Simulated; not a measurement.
# LiHgBr3 (built on the sites of a database entry of CsHgF3): cost and accuracy of phonon frequencies, part 2 of 3

Which level is worth its cost for the vibrations of LiHgBr3 (built on the sites of a database entry of CsHgF3)?

DFT PBEsol, scalar-relativistic, plane waves, PAW (the session's first sound run).

So far, final volume (Å³): step 2 (rough relaxation, PBEsol, PAW) 162; step 6 (relaxation at the next level, cutoff 420 eV, level LDA, PAW) 156.

The structure was built from a prototype and need not be the compound's stable phase.

**8. Relaxation at the next level, cutoff 420 eV, level PBE, PAW**

PBE is the common GGA; it tends to give cells a little large. The cell is relaxed at this level first, starting from the base cell; the level goes from PBEsol, PAW to PBE, PAW.

This step: DFT PBE, scalar-relativistic, plane waves, PAW.

File input.yaml:

```yaml
crystal:
  lattice:
    - [5.4589240299, 0.0, 0.0]
    - [0.0, 5.4589240299, 0.0]
    - [0.0, 0.0, 5.4589240299]
  atoms:
    - { symbol: Li, position: [0.0, 0.0, 0.0] }
    - { symbol: Hg, position: [0.5, 0.5, 0.5] }
    - { symbol: Br, position: [0.0, 0.5, 0.5] }
    - { symbol: Br, position: [0.5, 0.0, 0.5] }
    - { symbol: Br, position: [0.5, 0.5, 0.0] }
kpoints:
  mp_grid: { grid: [8, 8, 8] }
hamiltonian:
  xc: pbe
scf:
  occupations: { method: methfessel_paxton, width: 0.2 }
output:
  forces: true
  stress: true
  eigenvalues: true
  write_density: true
  write_potential: true
  elf: true
  volumetric_format: npy
relax:
  adjacent_minimum: "off"
  f_tol: 0.001
  max_steps: 60
  cell: { stress_tol: 0.01 }
```

The run is started by

```console
$ dft run input.yaml --threads 8 --pin off --max-ram 14336MiB --backend cpu --events-out ev --progress --plain --runs-dir out
```

Numbers of over 12 decimals in the logs are rounded to 6 here.

Output:

```text
[...]
Crystal: 5 atoms, lattice volume = 162.675 Å³
Basis set: ecut = 420 eV, 3191 PW (Γ), exchange–correlation on 80×80×80 points (8 copies of the dense FFT grid, shifted against one another)
Bands: 27, of which v1, the nominal top of the filled ones, is band 22 counted from 1 (21 counted from 0)
Symmetry: 48 space group operations
[...]
k-points: 35 of 512
[...]
--- Relaxed structure (4 steps of the walk, 4 accepted, 1 SCFs on fresh bases) ---
[...]
cell:  # Å, volume = 173.1883 Å³
    - [5.574076, 0, 0]
    - [0, 5.574076, 0]
    - [0, 0, 5.574076]
  atoms:
    - { symbol: Li, position: [0, 0, 0] }
    - { symbol: Hg, position: [0.5, 0.5, 0.5] }
    - { symbol: Br, position: [0, 0.5, 0.5] }
    - { symbol: Br, position: [0.5, 0, 0.5] }
    - { symbol: Br, position: [0.5, 0.5, 0] }
[key lines of the parts left out:]
SCF converged after 9 iterations
Free energy (F): -22370.533762 eV
Fermi energy:    2.340199 eV
P = ⅓ Tr σ = -0.0053 GPa (-0.053 kbar)
```

Elapsed: 13 s, on 8 threads of Arm Neoverse N1, shared host; peak memory 0.67 GiB; 94 s of CPU time.

Relaxation path:

```
step  energy less that of the first step (eV)  largest force component (eV/Å)  pressure (GPa)  volume (Å³)
   1                                   0.0000                          0.0000            1.78       162.68
   2                                  -0.0532                          0.0000            0.17       171.98
   3                                  -0.0537                          0.0000            0.02       173.04
   4                                  -0.0537                          0.0000            0.00       173.19
  5*                                  -0.0545                          0.0000           -0.01       173.19
```

Relaxation steps marked * repeat the geometry before them on a plane-wave basis chosen anew for their cell, so energy and pressure can jump there.

The run keeps the 48 symmetry operations that it works with, so distortions that break them were not tested.

```
conventional cell, symmetrised  before  after  change
                         a (Å)   5.459  5.574  +2.1 %
                         b (Å)   5.459  5.574  +2.1 %
                         c (Å)   5.459  5.574  +2.1 %
              volume (Å³/atom)   32.54  34.64  +6.5 %
```

The volume is 34.64 Å³/atom, +6.5 % against the base level.

The cell grew by 6.5 % in volume.

**9. Phonons at this level, cutoff 420 eV, level PBE, PAW**

Phonons at this level's own cell.

input.yaml, the sections that differ from step 8:

```yaml
crystal:
  lattice:
    - [5.5740758675, 0.0, 0.0]
    - [0.0, 5.5740758675, 0.0]
    - [0.0, 0.0, 5.5740758675]
  atoms:
    - { symbol: Li, position: [0.0, 0.0, 0.0] }
    - { symbol: Hg, position: [0.5, 0.5, 0.5] }
    - { symbol: Br, position: [0.0, 0.5, 0.5] }
    - { symbol: Br, position: [0.5, 0.0, 0.5] }
    - { symbol: Br, position: [0.5, 0.5, 0.0] }
output:
  eigenvalues: true
phonons:
  method: dfpt
# kpoints, hamiltonian, scf: as in step 8
# relax: removed
```

Output:

```text
[...]
Crystal: 5 atoms, lattice volume = 173.188 Å³
Basis set: ecut = 420 eV, 3407 PW (Γ), exchange–correlation on 80×80×80 points (8 copies of the dense FFT grid, shifted against one another)
Bands: 27, of which v1, the nominal top of the filled ones, is band 22 counted from 1 (21 counted from 0)
Symmetry: 48 space group operations
k-points: 125 of 512 (irreducible under 8 space group operations)
[...]
k-point 1: bands = [... 18 lower, 1.1250, 1.1250, 1.2416, 1.2416, 1.9236, 5.0878, 8.4441, 8.8932, ... 1 higher]
  k-point 2: bands = [... 18 lower, 1.0935, 1.0935, 1.2258, 1.2258, 2.9749, 5.4550, 7.8312, 8.6162, ... 1 higher]
  k-point 124: bands = [... 18 lower, 1.7468, 1.7468, 2.4197, 2.4197, 5.6624, 7.3136, 7.3136, 7.3136, ... 1 higher]
[...]
ASR residual: 7.514e-5 → 0.000e0 eV/Å²; symmetrization residual: 2.116e-6 eV/Å²
  ASR residual per site (eV/Å²): 7.51e-5 1.38e-5 3.57e-5 3.57e-5 3.57e-5
[...]
[key lines of the parts left out:]
SCF converged after 10 iterations
Free energy (F): -22370.533762 eV
Fermi energy:    2.340200 eV
```

Wall time 61 s (8 threads); peak memory 2 GiB.

Patterns of degenerate modes are one choice out of their space. The modes at Γ (shares of kinetic energy by element, %) (negative means imaginary):

```
mode  frequency (cm⁻¹)  symmetry  Li %  Hg %  Br %
   1            -168.1       T1u    94     0     5
   2            -168.1       T1u    94     0     5
   3            -168.1       T1u    94     0     5
   4             -32.6       T2u     0     0   100
   5             -32.6       T2u     0     0   100
   6             -32.6       T2u     0     0   100
   7               0.0  acoustic     2    45    54
   8               0.0  acoustic     2    45    54
   9               0.0  acoustic     2    45    54
  10              36.2       T1u     4    41    55
  11              36.2       T1u     4    41    55
  12              36.2       T1u     4    41    55
  13             150.0       T1u     0    14    86
  14             150.0       T1u     0    14    86
  15             150.0       T1u     0    14    86
```

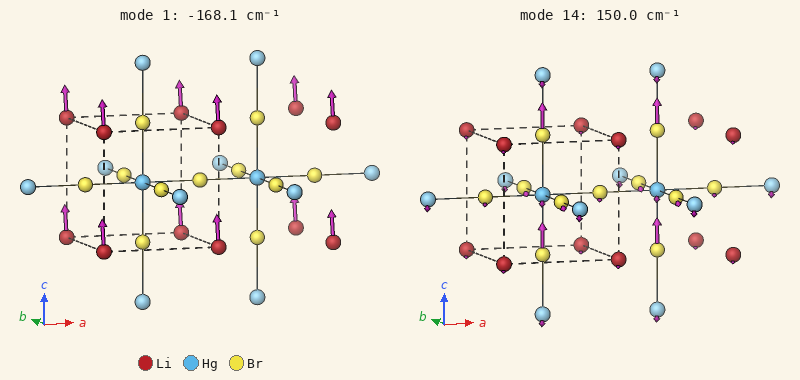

Displacement patterns of modes 1 and 14 at Γ; arrows are exaggerated. 2×1×1 cells are drawn. Some periodic images of atoms are drawn too.

The highest optical mode at the zone centre (no LO-TO term) is 150.0 cm⁻¹, -18.9 cm⁻¹ against the base run, at a volume +6.5 % from the base. Acoustic zeros apart, the lowest mode solved is imaginary, 168.1i cm⁻¹, so the energy falls along it.

**10. Relaxation at the next level, cutoff 500 eV, level r2SCAN, PAW**

The meta-GGA r2SCAN uses the kinetic energy density and often gives cells nearer experiment than a GGA. The cell is relaxed at this level first, starting from the base cell; the level goes from PBEsol, PAW to r2SCAN, PAW, with a cutoff of 500 eV.

This step: DFT r2SCAN, scalar-relativistic, plane waves, PAW.

input.yaml, as its differences from that of step 9:

```diff
@@ -2,5 +2,5 @@
   lattice:
-    - [5.5740758675, 0.0, 0.0]
-    - [0.0, 5.5740758675, 0.0]
-    - [0.0, 0.0, 5.5740758675]
+    - [5.4589240299, 0.0, 0.0]
+    - [0.0, 5.4589240299, 0.0]
+    - [0.0, 0.0, 5.4589240299]
   atoms:
@@ -14,3 +14,3 @@
 hamiltonian:
-  xc: pbe
+  xc: r2scan
 scf:
@@ -18,4 +18,9 @@
 output:
+  forces: true
+  stress: true
   eigenvalues: true
-phonons:
-  method: dfpt
+relax:
+  adjacent_minimum: "off"
+  f_tol: 0.001
+  max_steps: 60
+  cell: { stress_tol: 0.01 }
```

Output:

```text
[...]
Crystal: 5 atoms, lattice volume = 162.675 Å³
Basis set: ecut = 500 eV, 4139 PW (Γ), exchange–correlation on 160×160×160 points (64 copies of the dense FFT grid, shifted against one another)
Bands: 27, of which v1, the nominal top of the filled ones, is band 22 counted from 1 (21 counted from 0)
Symmetry: 48 space group operations
[...]
k-points: 35 of 512
[...]
--- Relaxed structure (3 steps of the walk, 3 accepted, 1 SCFs on fresh bases) ---
[...]
cell:  # Å, volume = 168.6910 Å³
    - [5.525403, 0, 0]
    - [0, 5.525403, 0.0]
    - [0, 0.0, 5.525403]
  atoms:
    - { symbol: Li, position: [0, 0, 0] }
    - { symbol: Hg, position: [0.5, 0.5, 0.5] }
    - { symbol: Br, position: [0, 0.5, 0.5] }
    - { symbol: Br, position: [0.5, 0, 0.5] }
    - { symbol: Br, position: [0.5, 0.5, 0] }
[key lines of the parts left out:]
SCF converged after 9 iterations
Free energy (F): -22415.044166 eV
Fermi energy:    2.373650 eV
P = ⅓ Tr σ = 0.0056 GPa (0.056 kbar)
```

Elapsed: 21 s, on 8 threads; peak memory 1.1 GiB.

The steps of the relaxation:

```
step  energy less that of the first step (eV)  largest force component (eV/Å)  pressure (GPa)  volume (Å³)
   1                                   0.0000                          0.0000            1.12       162.68
   2                                  -0.0193                          0.0000            0.04       168.48
   3                                  -0.0193                          0.0000            0.00       168.69
  4*                                  -0.0203                          0.0000            0.01       168.69
```

Relaxation steps marked * repeat the geometry before them on a plane-wave basis chosen anew for their cell, so energy and pressure can jump there.

The run keeps the 48 symmetry operations that it works with, so distortions that break them were not tested.

```
conventional cell, symmetrised  before  after  change
                         a (Å)   5.459  5.525  +1.2 %
                         b (Å)   5.459  5.525  +1.2 %
                         c (Å)   5.459  5.525  +1.2 %
              volume (Å³/atom)   32.54  33.74  +3.7 %
```

The relaxed structure:

```xyz
5
Lattice="5.5254 0.0000 0.0000 0.0000 5.5254 0.0000 0.0000 0.0000 5.5254" Properties=species:S:1:pos:R:3 pbc="T T T"
Li    0.0000    0.0000    0.0000
Hg    2.7627    2.7627    2.7627
Br    0.0000    2.7627    2.7627
Br    2.7627    0.0000    2.7627
Br    2.7627    2.7627    0.0000
```

The volume is 33.74 Å³/atom, +3.7 % against the base level.

The cell grew by 3.7 % in volume.

**11. Phonons at this level, cutoff 500 eV, level r2SCAN, PAW**

Phonons at this level's own cell.

input.yaml, the sections that differ from step 10:

```yaml
crystal:
  lattice:
    - [5.525403318, 0.0, 0.0]
    - [0.0, 5.525403318, 0.0]
    - [0.0, 0.0, 5.525403318]
  atoms:
    - { symbol: Li, position: [0.0, 0.0, 0.0] }
    - { symbol: Hg, position: [0.5, 0.5, 0.5] }
    - { symbol: Br, position: [0.0, 0.5, 0.5] }
    - { symbol: Br, position: [0.5, 0.0, 0.5] }
    - { symbol: Br, position: [0.5, 0.5, 0.0] }
output:
  eigenvalues: true
phonons:
  method: dfpt
# kpoints, hamiltonian, scf: as in step 10
# relax: removed
```

Output:

```text
[...]
Crystal: 5 atoms, lattice volume = 168.691 Å³
Basis set: ecut = 500 eV, 4337 PW (Γ), exchange–correlation on 450×450×450 points (1000 copies of the dense FFT grid, shifted against one another)
Bands: 27, of which v1, the nominal top of the filled ones, is band 22 counted from 1 (21 counted from 0)
Symmetry: 48 space group operations
k-points: 170 of 512 (irreducible under 2 space group operations, time reversal used)
[...]
k-point 1: bands = [... 18 lower, 0.9290, 0.9290, 1.0649, 1.0649, 2.1035, 5.6158, 9.0482, 9.5989, ... 1 higher]
  k-point 2: bands = [... 18 lower, 0.8985, 0.8985, 1.0456, 1.0456, 3.2129, 6.0089, 8.4596, 9.3861, ... 1 higher]
  k-point 169: bands = [... 18 lower, 1.5978, 1.5978, 2.3895, 2.3895, 6.2228, 7.8742, 7.8742, 7.8742, ... 1 higher]
[...]
ASR residual: 3.671e-5 → 0.000e0 eV/Å²; symmetrization residual: 1.461e-6 eV/Å²
  ASR residual per site (eV/Å²): 6.36e-7 2.76e-5 3.67e-5 3.67e-5 3.67e-5
[...]
[key lines of the parts left out:]
SCF converged after 10 iterations
Free energy (F): -22415.044166 eV
Fermi energy:    2.373648 eV
```

Elapsed: 11 min, on 8 threads; peak memory 11 GiB.

Patterns of degenerate modes are one choice out of their space. The modes at Γ (shares of kinetic energy by element, %) (negative means imaginary):

```
mode  frequency (cm⁻¹)  symmetry  Li %  Hg %  Br %
   1            -161.5       T1u    94     0     6
   2            -161.5       T1u    94     0     6
   3            -161.5       T1u    94     0     6
   4             -25.9       T2u     0     0   100
   5             -25.9       T2u     0     0   100
   6             -25.9       T2u     0     0   100
   7               0.0  acoustic     2    45    54
   8               0.0  acoustic     2    45    54
   9               0.0  acoustic     2    45    54
  10              38.6       T1u     4    41    55
  11              38.6       T1u     4    41    55
  12              38.6       T1u     4    41    55
  13             158.4       T1u     0    14    86
  14             158.4       T1u     0    14    86
  15             158.4       T1u     0    14    86
```

The highest optical mode at the zone centre (no LO-TO term) is 158.4 cm⁻¹, -10.5 cm⁻¹ against the base run, at a volume +3.7 % from the base. Acoustic zeros apart, the lowest mode solved is imaginary, 161.5i cm⁻¹, so the energy falls along it.

**12. Relaxation at the next level, cutoff 1170 eV, level PBE, JTH PAW**

PBE is the common GGA; it tends to give cells a little large. PAW datasets of another library (JTH) are used. The cell is relaxed at this level first, starting from the base cell; the level goes from PBEsol, PAW to PBE, JTH PAW, with a cutoff of 1170 eV. More than one thing changes, so a shift can't be laid on one alone.

This step: DFT PBE, scalar-relativistic, plane waves, JTH PAW.

input.yaml, as its differences from that of step 11:

```diff
@@ -2,5 +2,5 @@
   lattice:
-    - [5.525403318, 0.0, 0.0]
-    - [0.0, 5.525403318, 0.0]
-    - [0.0, 0.0, 5.525403318]
+    - [5.4589240299, 0.0, 0.0]
+    - [0.0, 5.4589240299, 0.0]
+    - [0.0, 0.0, 5.4589240299]
   atoms:
@@ -14,3 +14,4 @@
 hamiltonian:
-  xc: r2scan
+  xc: pbe
+  pseudopotentials: { kind: paw, source: jth }
 scf:
@@ -18,4 +19,9 @@
 output:
+  forces: true
+  stress: true
   eigenvalues: true
-phonons:
-  method: dfpt
+relax:
+  adjacent_minimum: "off"
+  f_tol: 0.001
+  max_steps: 60
+  cell: { stress_tol: 0.01 }
```

Output:

```text
[...]
--- Relaxed structure (4 steps of the walk, 4 accepted, 1 SCFs on fresh bases) ---
[...]
cell:  # Å, volume = 173.4043 Å³
    - [5.576392, 0, 0]
    - [0, 5.576392, 0]
    - [0, 0, 5.576392]
  atoms:
    - { symbol: Li, position: [0, 0, 0] }
    - { symbol: Hg, position: [0.5, 0.5, 0.5] }
    - { symbol: Br, position: [0, 0.5, 0.5] }
    - { symbol: Br, position: [0.5, 0, 0.5] }
    - { symbol: Br, position: [0.5, 0.5, 0] }
[key lines of the parts left out:]
SCF converged after 7 iterations
Free energy (F): -19501.328977 eV
Fermi energy:    1.908092 eV
P = ⅓ Tr σ = 0.0009 GPa (0.009 kbar)
```

Run time: 37 s. Hardware: 8 threads; peak memory 1.7 GiB; 4.8 min of CPU time.

(Part 2 of 3 ends here.)

[Logs are printed without paths, hosts, clocks, repeated set-up lines and the standing remarks that a program may print on its own settings, such as how far it seeks lower states.]

[Hosts, paths, dates, database ids (printed as entryN), source tags and the programs' standing remarks are cut or masked in the printed files.]
